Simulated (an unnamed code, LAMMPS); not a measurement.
# How settings change the result for liquid Si0.8Ge0.2 at 3000 K (137 atoms), part 2 of 3

One fixed geometry of liquid Si0.8Ge0.2 at 3000 K (137 atoms) is solved on a ladder of settings. A setting counts as converged where the r.m.s. difference of forces stays under 1 % of the r.m.s. force.

unnamed code; Kohn-Sham DFT, PBE, PAW (set soft_2), plane waves.

The cell: 110 Si and 27 Ge. The starting topology of bonds comes from the classical model. The Brillouin zone is sampled at Γ only, in a cell whose shortest periodic width is 14 Å.

So far. Step 4 (Support functions low): Forces differ from the reference by 0.49 meV/Å r.m.s., 0.045 % of their size, well within a tolerance of 1 %; the energy by -0.48 meV/atom. It took 2.8 min and 12 cycles; the reference's time can't be set against it, since the two runs asked for unlike analyses.

### 5. Support functions medium

The cell is solved in localised support functions.

This step: Kohn-Sham DFT, PBE, PAW (set soft_2), localised support functions (medium) (unnamed code).

Input file input.yaml:

```yaml
crystal:
  lattice:
    - [14.2079, 0.0, 0.0]
    - [0.0, 14.2079, 0.0]
    - [0.0, 0.0, 14.2079]
  atoms:
    [... the 137 atom lines of step 3 ...]
kpoints:
  mp_grid: { grid: [1, 1, 1] }
hamiltonian:
  xc: pbe
scf:
  occupations: { method: gaussian, width: 0.05 }
  eigensolver: { kind: { support_functions: { accuracy: medium } } }
  mixing: { beta: 0.4 }
  max_iter: 150
output:
  forces: true
  stress: true
  populations: true
  dos:
    method: { smearing: { sigma: 0.08 } }
    de: 0.1
    projected: { site_lists: { Ge: [Ge], Si: [Si] } }
  eigenvalues: true
```

Launch:

```
> dft run input.yaml --threads 4 --pin off --max-ram 8192MiB --backend cpu --events-out ev --progress --plain --runs-dir out
```

Numbers of over 12 decimals in the logs are rounded to 6 here.

The program printed:

```text
[...]
Crystal: 137 atoms, lattice volume = 2868.070 Å³
Basis set: ecut = 420 eV, 56019 PW (Γ), exchange–correlation on 192×192×192 points (8 copies of the dense FFT grid, shifted against one another)
Bands: 491, of which v1, the nominal top of the filled ones, is band 409 counted from 1 (408 counted from 0)
Symmetry: 1 space group operations
k-points: 1
[...]
SCF iter   1: F=—  HF=-185775.679679 eV  |F-HF|=—  |Δ(HF+E_count)|=         —  Δρ=2.89e-2  dr2=7.14e1  ethr=1.00e-1
[...]
SCF iter  13: F=—  HF=-185812.669172 eV  |F-HF|=—  |Δ(HF+E_count)|=   6.70e-3  Δρ=9.57e-6  dr2=4.56e-6  ethr=1.73e-9  κ⁻¹=6.5e-6(r=7)
SCF iter  14: F=-185812.671735 eV  HF=-185812.671734 eV  |F-HF|=1.11e-6  |Δ(HF+E_count)|=   2.56e-3  Δρ=5.10e-6  dr2=1.65e-6  ethr=5.57e-10
SCF 1 converged in 14 iterations: F = -185812.735944 eV  dr2 = 1.65e-6
[...]
SCF converged after 14 iterations
[...]
Free energy (F): -185812.735944 eV
[...]
Internal energy: -185812.627928 eV  (E = F + TS)
E sigma→0 (E₀):  -185812.681936 eV
Entropy (-TS):   -0.108015 eV (-0.788 meV/atom)
Fermi energy:    6.695936 eV
[...]
Σ components = -185812.735944   (vs F -185812.735944, Δ=0.00e0)
--- Forces (eV/Å), atoms counted from 1 ---
  atom   1  Si    -0.30067257     0.13584701     1.36968077
  atom   2  Si     3.25345573    -0.96238433     0.25399583
  atom   3  Si     0.91624777     0.62853324    -1.36664821
  atom   4  Si    -0.65000160     0.11360688    -0.31367837
[...]
atom 137  Ge    -1.05407643     0.28520084    -1.00304850
  max |Σ_I F_I| component: 1.50e-3 eV/Å
--- Stress (GPa, compression-positive) ---
        1.932986      -0.027152      -0.474984
       -0.027152       1.491729      -0.993937
       -0.474984      -0.993937       1.194238
  P = ⅓ Tr σ = 1.5397 GPa (15.397 kbar)
--- Band table (eV) ---
[...]
--- Löwdin populations: 137 sites ---
  site symbol       q [e]
     0     Si      3.9173
     1     Si      3.9247
     2     Si      3.9639
[...]
136     Ge     14.0399
  spilling = 0.009281 (of n_electrons = 818.000000)
[...]
```

Wall time 3.2 min (4 threads of Intel Xeon Platinum 8488C (Sapphire Rapids), shared host); peak memory 4.7 GiB; 12 min of CPU time.

Keys that differ from the reference: support_functions.accuracy = "medium", scf.max_iter = 150 and scf.mixing.beta = 0.4.

Forces differ from the reference by 0.43 meV/Å r.m.s., 0.039 % of their size, well within a tolerance of 1 %; the energy by -0.48 meV/atom. It took 3.2 min and 14 cycles; the reference's time can't be set against it, since the two runs asked for unlike analyses.

### 6. Dispersion D3(BJ)+ATM

Semilocal functionals miss long-range dispersion, so a term for it is added. Such a term doesn't depend on the density, so the levels stay.

This step: Kohn-Sham DFT, PBE+D3(BJ) with three-body term, PAW (set soft_2), plane waves (unnamed code).

input.yaml, the sections that differ from step 5:

```yaml
hamiltonian:
  xc: pbe
  dispersion: d3bjatm
scf:
  occupations: { method: gaussian, width: 0.05 }
output:
  forces: true
  stress: true
  populations: true
  dos:
    method: { smearing: { sigma: 0.1 } }
    de: 0.1
    projected: { site_lists: { Ge: [Ge], Si: [Si] } }
  eigenvalues: true
# crystal, kpoints: as in step 5
```

The program printed:

```text
[...]
Crystal: 137 atoms, lattice volume = 2868.070 Å³
Basis set: ecut = 420 eV, 56019 PW (Γ), exchange–correlation on 192×192×192 points (8 copies of the dense FFT grid, shifted against one another)
Bands: 546, of which v1, the nominal top of the filled ones, is band 409 counted from 1 (408 counted from 0)
Symmetry: 1 space group operations
[...]
k-points: 1
[...]
SCF iter   1: F=—  HF=-185854.190030 eV  |F-HF|=—  |Δ(HF+E_count)|=         —  Δρ=4.04e-3  dr2=1.82e0  ethr=1.77e-3  ⟨swp⟩=6.0  Hψ=2310  notcnv=0  defer=33
[...]
SCF iter  10: F=—  HF=-185853.975745 eV  |F-HF|=—  |Δ(HF+E_count)|=   6.07e-8  Δρ=1.53e-6  dr2=2.02e-7  ethr=1.19e-10  ⟨swp⟩=2.0  Hψ=835  notcnv=0  defer=119
SCF iter  11: F=-185853.975745 eV  HF=-185853.975745 eV  |F-HF|=3.69e-8  |Δ(HF+E_count)|=   1.00e-8  Δρ=6.94e-7  dr2=4.66e-8  ethr=1.22e-11  ⟨swp⟩=13.0  Hψ=2560  notcnv=0
WARN: dispersion: an atom stands within reach of a switch of its C6 between two reference coordination numbers of its element: through that C6 alone, e_disp changes by 0.025 eV or more while the distances to its neighbours run over a stretch of 0.05 Å that contains this geometry (sites counted from 0 in the run's list of atoms or, [...]
SCF 1 converged in 11 iterations: F = -185853.975745 eV  dr2 = 4.66e-8
[...]
SCF converged after 11 iterations
Free energy (F): -185853.975745 eV
[...]
Internal energy: -185853.866982 eV  (E = F + TS)
E sigma→0 (E₀):  -185853.921363 eV
Entropy (-TS):   -0.108763 eV (-0.794 meV/atom)
Fermi energy:    6.695700 eV
[...]
Σ components = -185853.975745   (vs F -185853.975745, Δ=0.00e0)
--- Forces (eV/Å), atoms counted from 1 ---
  atom   1  Si    -0.30111948     0.14645443     1.36768745
  atom   2  Si     3.22172585    -0.77830957     0.33299841
  atom   3  Si     1.00276896     0.53768806    -1.37452322
  atom   4  Si    -0.55760751     0.19093207    -0.36756952
[...]
atom 137  Ge    -1.05080621     0.28969956    -1.01648449
  max |Σ_I F_I| component: 3.22e-5 eV/Å
--- Stress (GPa, compression-positive) ---
        0.852279      -0.092528      -0.460198
       -0.092528       0.516716      -0.937520
       -0.460198      -0.937520       0.014422
  P = ⅓ Tr σ = 0.4611 GPa (4.611 kbar)
--- Band table (eV) ---
[...]
--- Löwdin populations: 137 sites ---
  site symbol       q [e]
     0     Si      3.9173
     1     Si      3.9247
     2     Si      3.9640
[...]
136     Ge     14.0401
  spilling = 0.009280 (of n_electrons = 818.000000)
```

Run time: 43 s. Hardware: 4 threads; peak memory 4.2 GiB; 2.7 min of CPU time.

The program notes that the dispersion model switches parameters near this geometry.

Forces differ from the reference by 110 meV/Å r.m.s., 10 % of their size; the pressure by -1.1 GPa. The program warns that the dispersion model switches parameters near this geometry, so part of the change in forces and pressure may be an artefact.

### 7. Functional RPBE

This functional strengthens the gradient correction of exchange, which tends to weaken binding against PBE.

This step: Kohn-Sham DFT, RPBE, PAW (set soft_2), plane waves (unnamed code).

input.yaml: that of step 6 with these lines changed.

```diff
@@ -10,4 +10,3 @@
 hamiltonian:
-  xc: pbe
-  dispersion: d3bjatm
+  xc: rpbe
 scf:
```

The program printed:

```text
[...]
Crystal: 137 atoms, lattice volume = 2868.070 Å³
Basis set: ecut = 420 eV, 56019 PW (Γ), exchange–correlation on 192×192×192 points (8 copies of the dense FFT grid, shifted against one another)
Bands: 546, of which v1, the nominal top of the filled ones, is band 409 counted from 1 (408 counted from 0)
Symmetry: 1 space group operations
[...]
k-points: 1
[...]
SCF iter   1: F=—  HF=-186305.781095 eV  |F-HF|=—  |Δ(HF+E_count)|=         —  Δρ=4.54e-3  dr2=1.88e0  ethr=1.77e-3  ⟨swp⟩=6.0  Hψ=2310  notcnv=0  defer=36
[...]
SCF iter  10: F=—  HF=-186305.576257 eV  |F-HF|=—  |Δ(HF+E_count)|=   1.29e-8  Δρ=1.55e-6  dr2=2.06e-7  ethr=1.10e-10  ⟨swp⟩=2.0  Hψ=831  notcnv=0  defer=115
SCF iter  11: F=-186305.576257 eV  HF=-186305.576257 eV  |F-HF|=3.88e-8  |Δ(HF+E_count)|=   1.51e-9  Δρ=7.25e-7  dr2=4.89e-8  ethr=1.22e-11  ⟨swp⟩=14.0  Hψ=2667  notcnv=0
SCF 1 converged in 11 iterations: F = -186305.576257 eV  dr2 = 4.89e-8
[...]
SCF converged after 11 iterations
Free energy (F): -186305.576257 eV
[...]
Internal energy: -186305.468829 eV  (E = F + TS)
E sigma→0 (E₀):  -186305.522543 eV
Entropy (-TS):   -0.107428 eV (-0.784 meV/atom)
Fermi energy:    6.798431 eV
[...]
Σ components = -186305.576257   (vs F -186305.576257, Δ=0.00e0)
--- Forces (eV/Å), atoms counted from 1 ---
  atom   1  Si    -0.32693478     0.15575249     1.39174783
  atom   2  Si     3.33620145    -0.99733704     0.25231632
  atom   3  Si     0.94854714     0.65864703    -1.40817440
  atom   4  Si    -0.67290456     0.12161502    -0.32331956
[...]
atom 137  Ge    -1.09591407     0.29781187    -1.02158192
  max |Σ_I F_I| component: 3.63e-5 eV/Å
--- Stress (GPa, compression-positive) ---
        3.228579      -0.030548      -0.471809
       -0.030548       2.787755      -1.009738
       -0.471809      -1.009738       2.470229
  P = ⅓ Tr σ = 2.8289 GPa (28.289 kbar)
--- Band table (eV) ---
[...]
--- Löwdin populations: 137 sites ---
  site symbol       q [e]
     0     Si      3.9172
     1     Si      3.9234
     2     Si      3.9658
[...]
136     Ge     14.0335
  spilling = 0.009444 (of n_electrons = 818.000000)
```

Elapsed: 42 s, on 4 threads; peak memory 4.1 GiB.

Forces differ from the reference by 31 meV/Å r.m.s., 2.8 % of their size; the pressure by +1.3 GPa.

### 8. Cutoff 250 eV

The basis is cut, and this run measures the price in accuracy. It goes from 420 to 250 eV.

This step: Kohn-Sham DFT, PBE, PAW (set soft_2), plane waves (unnamed code).

input.yaml, the sections that differ from step 7:

```yaml
hamiltonian:
  xc: pbe
output:
  forces: true
  stress: true
  populations: true
  dos:
    method: { smearing: { sigma: 0.15 } }
    de: 0.1
    projected: { site_lists: { Ge: [Ge], Si: [Si] } }
  eigenvalues: true
basis:
  ecutwfc: "250 eV"
# crystal, kpoints, scf: as in step 7
```

The program printed:

```text
Warning: basis.ecutwfc = 250 eV is below the records' recommended 420 eV, and the density's cutoff is lower with it unless basis.ecutrho_ratio is high enough to keep the records' density cutoff: compare with a run at a higher cutoff
[...]
Crystal: 137 atoms, lattice volume = 2868.070 Å³
Basis set: ecut = 250 eV, 25677 PW (Γ), exchange–correlation on 150×150×150 points (8 copies of the dense FFT grid, shifted against one another)
Bands: 546, of which v1, the nominal top of the filled ones, is band 409 counted from 1 (408 counted from 0)
Symmetry: 1 space group operations
[...]
k-points: 1
[...]
SCF iter   1: F=—  HF=-185776.742753 eV  |F-HF|=—  |Δ(HF+E_count)|=         —  Δρ=5.44e-3  dr2=1.92e0  ethr=1.77e-3  ⟨swp⟩=6.0  Hψ=2252  notcnv=0  defer=25
[...]
SCF iter  12: F=-185773.201306 eV  HF=-185773.201306 eV  |F-HF|=2.99e-8  |Δ(HF+E_count)|=   1.69e-8  Δρ=5.55e-7  dr2=3.56e-8  ethr=1.22e-11  ⟨swp⟩=11.0  Hψ=2492  notcnv=0
SCF 1 converged in 12 iterations: F = -185773.201306 eV  dr2 = 3.56e-8
[...]
SCF converged after 12 iterations
Free energy (F): -185773.201306 eV
[...]
Internal energy: -185773.092596 eV  (E = F + TS)
E sigma→0 (E₀):  -185773.146951 eV
Entropy (-TS):   -0.108710 eV (-0.794 meV/atom)
Fermi energy:    6.701786 eV
[...]
--- Forces (eV/Å), atoms counted from 1 ---
  atom   1  Si    -0.29103512     0.13470315     1.39119594
  atom   2  Si     3.32362648    -0.96044389     0.26559427
  atom   3  Si     0.94227388     0.65852066    -1.40011252
  atom   4  Si    -0.64840807     0.10969940    -0.31744812
  atom   5  Si     0.04772904    -1.20618616     0.68230800
  atom   6  Si     3.21249553     2.52488885     0.79461718
  atom   7  Si    -1.77400890    -1.19826618    -0.11804772
  atom   8  Si    -0.55183890     2.81701341     2.72867511
  atom   9  Si    -2.06093711    -5.27147512     0.19954237
  atom  10  Si     0.55121205    -1.12162983     1.36304098
  atom  11  Si     0.32356234    -0.50009666    -0.68972771
  atom  12  Si     0.91777641    -0.14563993    -0.10850843
  atom  13  Si     0.33337962     0.33419497     0.14475419
  atom  14  Si     1.03817634     0.69354753     0.31154031
[...]
atom 136  Ge    -0.07849934    -0.58285847    -0.07505425
  atom 137  Ge    -1.07580988     0.29760041    -1.00594599
  max |Σ_I F_I| component: 3.44e-4 eV/Å
--- Stress (GPa, compression-positive) ---
        2.170775       0.003242      -0.478260
        0.003242       1.706424      -1.004567
       -0.478260      -1.004567       1.421357
  P = ⅓ Tr σ = 1.7662 GPa (17.662 kbar)
--- Band table (eV) ---
[...]
--- Löwdin populations: 137 sites ---
  site symbol       q [e]
     0     Si      3.9168
     1     Si      3.9250
     2     Si      3.9633
[...]
136     Ge     14.0450
  spilling = 0.009369 (of n_electrons = 818.000000)
```

Run time: 23 s. Hardware: 4 threads; peak memory 2.2 GiB.

The program notes that the cutoff lies under the one recommended for these potentials.

Forces differ from the reference by 22 meV/Å r.m.s., 2.0 % of their size, over a tolerance of 1 %; the energy by +288 meV/atom and the pressure by +0.23 GPa. The setting is coarser than the default on purpose.

### 9. Cutoff 500 eV

The basis is enlarged, to see how much basis error the reference still holds. It goes from 420 to 500 eV.

input.yaml: that of step 8 with these lines changed.

```diff
@@ -23,2 +23,2 @@
 basis:
-  ecutwfc: "250 eV"
+  ecutwfc: "500 eV"
```

The program printed:

```text
[...]
Crystal: 137 atoms, lattice volume = 2868.070 Å³
Basis set: ecut = 500 eV, 72743 PW (Γ), exchange–correlation on 216×216×216 points (8 copies of the dense FFT grid, shifted against one another)
Bands: 546, of which v1, the nominal top of the filled ones, is band 409 counted from 1 (408 counted from 0)
Symmetry: 1 space group operations
[...]
k-points: 1
[...]
SCF iter   1: F=—  HF=-185812.927984 eV  |F-HF|=—  |Δ(HF+E_count)|=         —  Δρ=4.04e-3  dr2=1.82e0  ethr=1.77e-3  ⟨swp⟩=6.0  Hψ=2309  notcnv=0  defer=35
[...]
SCF iter  10: F=—  HF=-185812.714342 eV  |F-HF|=—  |Δ(HF+E_count)|=   5.85e-8  Δρ=1.48e-6  dr2=1.92e-7  ethr=1.16e-10  ⟨swp⟩=2.0  Hψ=835  notcnv=0  defer=119
SCF iter  11: F=-185812.714342 eV  HF=-185812.714342 eV  |F-HF|=3.38e-8  |Δ(HF+E_count)|=   1.00e-8  Δρ=6.77e-7  dr2=4.33e-8  ethr=1.22e-11  ⟨swp⟩=13.0  Hψ=2594  notcnv=0
SCF 1 converged in 11 iterations: F = -185812.714342 eV  dr2 = 4.33e-8
[...]
SCF converged after 11 iterations
Free energy (F): -185812.714342 eV
[...]
Internal energy: -185812.605574 eV  (E = F + TS)
E sigma→0 (E₀):  -185812.659958 eV
Entropy (-TS):   -0.108768 eV (-0.794 meV/atom)
Fermi energy:    6.695619 eV
[...]
Σ components = -185812.714342   (vs F -185812.714342, Δ=0.00e0)
--- Forces (eV/Å), atoms counted from 1 ---
  atom   1  Si    -0.30032457     0.13614140     1.36934997
  atom   2  Si     3.25368270    -0.96242505     0.25396499
  atom   3  Si     0.91678240     0.62852203    -1.36662217
  atom   4  Si    -0.65012785     0.11320694    -0.31386024
[...]
atom 137  Ge    -1.05446990     0.28504394    -1.00266206
  max |Σ_I F_I| component: 2.61e-5 eV/Å
--- Stress (GPa, compression-positive) ---
        1.928487      -0.027405      -0.474778
       -0.027405       1.487143      -0.993700
       -0.474778      -0.993700       1.190011
  P = ⅓ Tr σ = 1.5352 GPa (15.352 kbar)
--- Band table (eV) ---
[...]
--- Löwdin populations: 137 sites ---
  site symbol       q [e]
     0     Si      3.9173
     1     Si      3.9247
     2     Si      3.9640
[...]
136     Ge     14.0400
  spilling = 0.009281 (of n_electrons = 818.000000)
```

It took 54 s on 4 threads; peak memory 5.2 GiB; 3.5 min of CPU time.

Forces differ from the reference by 0.062 meV/Å r.m.s., 0.0057 % of their size, well within a tolerance of 1 %; the energy by -0.32 meV/atom.

### 10. What each setting buys

Each row is set against the plane-wave reference (Kohn-Sham DFT, PBE, PAW (set soft_2), plane waves; r.m.s. force component 1.10 eV/Å). Energies are set beside the reference only for runs with its functional, potentials and electron count. The program adds a Pulay correction for the finite basis to its stress, so pressure follows the cutoff otherwise than in a code without one. Times are for 4 threads of Intel Xeon Platinum 8488C (Sapphire Rapids), shared host. The reference's time includes ELF and grids, which some other runs skip.

```
                     run  Δ force, r.m.s. (meV/Å)  share of r.m.s. force (%)  Δ energy (meV/atom)  Δ pressure (GPa)  cycles     time  host memory (GiB)
               reference                        -                          -                    -                 -      11     44 s                4.2
   support functions low                    0.492                     0.0447               -0.481            0.0045      12  2.8 min                4.7
support functions medium                    0.433                     0.0394               -0.482            0.0039      14  3.2 min                4.7
 dispersion D3(BJ)+ATM ‡                      110                       10.0                    -             -1.07      11     43 s                4.2
         functional RPBE                     31.1                       2.83                    -              1.29      11     42 s                4.1
           cutoff 250 eV                     22.0                       2.00                  288             0.230      12     23 s                2.2
           cutoff 500 eV                    0.062                     0.0057               -0.324           -5.0e-4      11     54 s                5.2
```

‡ The program warns that the dispersion model switches parameters near this geometry, so part of these differences may be an artefact.

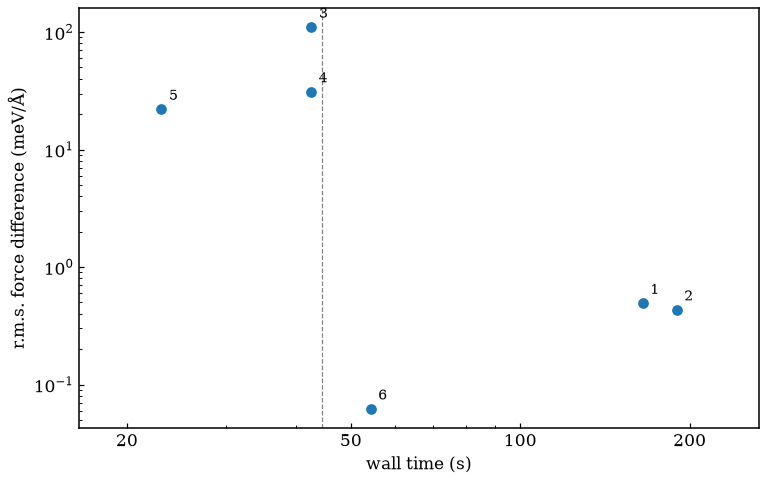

Force difference from the reference against wall time; the dashed line marks the reference's time. Points: 1 support functions low; 2 support functions medium; 3 dispersion D3(BJ)+ATM; 4 functional RPBE; 5 cutoff 250 eV; 6 cutoff 500 eV.

[end of part 2 of 3]

[Logs are printed without paths, hosts, clocks, repeated set-up lines and the standing remarks that a program may print on its own settings, such as how far it seeks lower states.]

[Hosts, paths, dates, database ids (printed as entryN), source tags and the programs' standing remarks are cut or masked in the printed files.]
